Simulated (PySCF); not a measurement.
# NMR shielding calculation, with input and output: C7H12OSi

C7H12OSi, SMILES C=C[C@@H]1CO[SiH2][C@H]1C=C, computed with GIAO PBE0/6-31G* NMR shielding, non-relativistic, gas phase (PySCF 2.14.0).

The geometry comes from this level: GFN2-xTB. Figures and captions count atoms from 1; the log counts them from 0 in places.

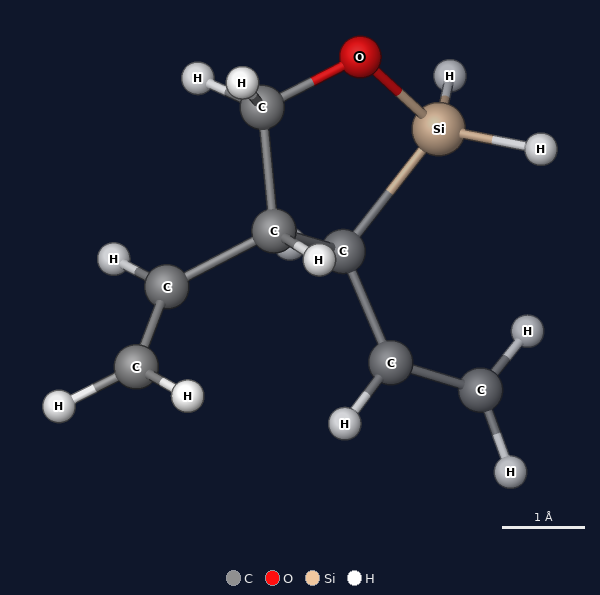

Fig. 1: The input geometry (ball-and-stick view, seen at a tilt).

### Summary

| quantity | value |
| --- | --- |
| outcome | converged |
| total energy | −638.093184 hartree |
| HOMO | −7.08 eV |
| LUMO | 0.36 eV |
| dipole moment | 1.45 D |
| isotropic shielding, C | 63.6 to 159.2 ppm |
| isotropic shielding, O | 312.2 ppm |
| isotropic shielding, Si | 391.8 ppm |
| isotropic shielding, H | 26.1 to 30.0 ppm |
| hardware | 1 CPU thread, shared host |
| wall time | 26 s |
| peak memory | 0.79 GiB |

### The input
```
{"job": {"xc": "PBE0", "basis": "6-31G*", "kind": "nmr", "pop": false}, "charge": 0, "multiplicity": 1}
C     -2.213089    -1.912034     0.035443
C     -1.739371    -0.781217    -0.454900
C     -0.794020     0.123003     0.262230
C     -1.308415     1.566873     0.329177
O     -0.240044     2.439481     0.608948
Si     1.237806     1.871436     0.203971
C      0.581076     0.190053    -0.434430
C      1.393950    -1.038150    -0.198668
C      2.712562    -1.086105    -0.225913
H     -1.960520    -2.248588     1.027914
H     -2.872920    -2.548627    -0.529160
H     -2.005530    -0.467281    -1.457038
H     -0.640253    -0.232260     1.286485
H     -2.060220     1.690221     1.113430
H     -1.755376     1.855925    -0.629578
H      1.816069     2.700743    -0.848749
H      2.053049     1.773535     1.408131
H      0.405978     0.270025    -1.515767
H      0.823918    -1.942328    -0.016568
H      3.252944    -2.004607    -0.072462
H      3.303486    -0.203154    -0.407368
```

The first line tells a small driver script what to run in PySCF; the rest is the geometry in Å.

Command:
```bash
OMP_NUM_THREADS=1 python <driver script> task.json out
```

### What the program printed
```
coarse grid: 17752 points
cycle   1  E = -638.0625196919  dE =  1.266e+00  |g| = 7.256e-01  |ddm| = 4.171e+00
cycle   2  E = -637.9661400106  dE =  9.638e-02  |g| = 1.023e+00  |ddm| = 1.693e+00
cycle   3  E = -638.1745804497  dE = -2.084e-01  |g| = 1.275e-01  |ddm| = 1.096e+00
cycle   4  E = -638.1779899856  dE = -3.410e-03  |g| = 3.335e-02  |ddm| = 1.587e-01
cycle   5  E = -638.1782519042  dE = -2.619e-04  |g| = 1.251e-02  |ddm| = 4.718e-02
cycle   6  E = -638.1782880232  dE = -3.612e-05  |g| = 4.217e-03  |ddm| = 1.563e-02
cycle   7  E = -638.1782925840  dE = -4.561e-06  |g| = 7.212e-04  |ddm| = 4.043e-03
final grid: 166056 points
cycle   8  E = -638.0931599802  dE = -3.720e-05  |g| = 9.803e-03  |ddm| = 3.262e-02
cycle   9  E = -638.0931478205  dE =  1.216e-05  |g| = 1.260e-02  |ddm| = 2.200e-02
cycle  10  E = -638.0931835270  dE = -3.571e-05  |g| = 1.903e-03  |ddm| = 1.290e-02
cycle  11  E = -638.0931843178  dE = -7.908e-07  |g| = 2.354e-04  |ddm| = 1.825e-03
cycle  12  E = -638.0931843264  dE = -8.591e-09  |g| = 1.501e-04  |ddm| = 3.035e-04
cycle  13  E = -638.0931843320  dE = -5.585e-09  |g| = 2.541e-05  |ddm| = 1.590e-04
cycle  14  E = -638.0931843322  dE = -1.514e-10  |g| = 9.952e-06  |ddm| = 3.942e-05
```

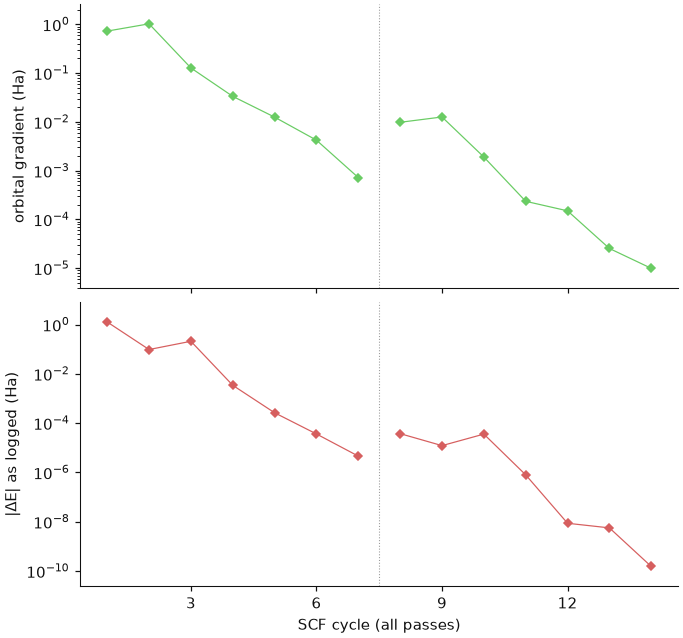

Fig. 2: Convergence of the self-consistent field: orbital gradient and size of the energy change against the SCF cycle. The dotted line marks the change from a coarse to the final integration grid. The first 7 cycles use a coarse grid, the final grid takes over at cycle 8, and the field converges after 14 cycles in all.

```
converged SCF energy = -638.0931843322

GIAO shielding tensors (ppm)
atom      isotropic    diamagn.    paramagn.     s11        s22        s33       span
  0 C       82.898     257.973    -175.075    -17.833     97.672    168.856    186.689
  1 C       63.612     253.858    -190.246    -40.685     74.416    157.107    197.792
  2 C      145.501     247.499    -101.999    129.000    148.090    159.411     30.411
  3 C      126.082     245.257    -119.175     89.527    119.530    169.188     79.661
  4 O      312.231     390.696     -78.465    263.557    295.413    377.723    114.166
  5 Si     391.799     883.338    -491.539    339.500    380.851    455.045    115.545
  6 C      159.170     249.087     -89.917    139.307    160.743    177.460     38.153
  7 C       64.708     253.813    -189.106    -42.851     69.762    167.212    210.064
  8 C       84.518     258.683    -174.166    -14.131    102.337    165.348    179.479
  9 H       27.085      32.988      -5.903     23.379     26.343     31.533      8.154
 10 H       27.230      29.179      -1.949     24.173     26.229     31.289      7.116
 11 H       26.631      31.132      -4.501     24.409     25.816     29.667      5.257
 12 H       29.827      34.489      -4.662     27.172     28.693     33.616      6.445
 13 H       28.027      29.633      -1.606     23.174     28.270     32.638      9.464
 14 H       28.656      30.778      -2.123     23.382     28.759     33.826     10.444
 15 H       26.827      30.571      -3.744     23.096     24.794     32.591      9.495
 16 H       27.093      31.226      -4.133     23.411     25.300     32.568      9.158
 17 H       30.037      32.466      -2.428     26.855     28.724     34.533      7.678
 18 H       26.082      32.465      -6.383     23.425     24.329     30.490      7.065
 19 H       27.236      29.944      -2.708     24.474     25.964     31.271      6.797
 20 H       27.382      32.366      -4.985     24.052     25.955     32.137      8.085
```

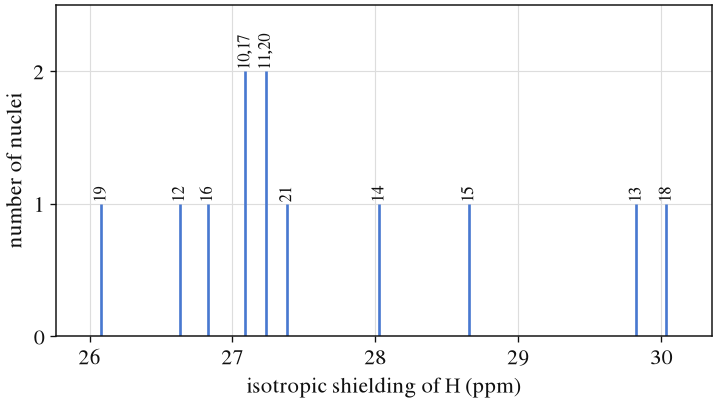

Fig. 3: Isotropic shieldings of the hydrogen nuclei in this fixed geometry, labelled by atom number; shielding grows to the right, so chemical shift grows to the left. The least shielded is H19 (26.1 ppm), the most shielded H18 (30.0 ppm).

Hardware: one thread of Arm Neoverse V1. The machine was shared with other jobs.
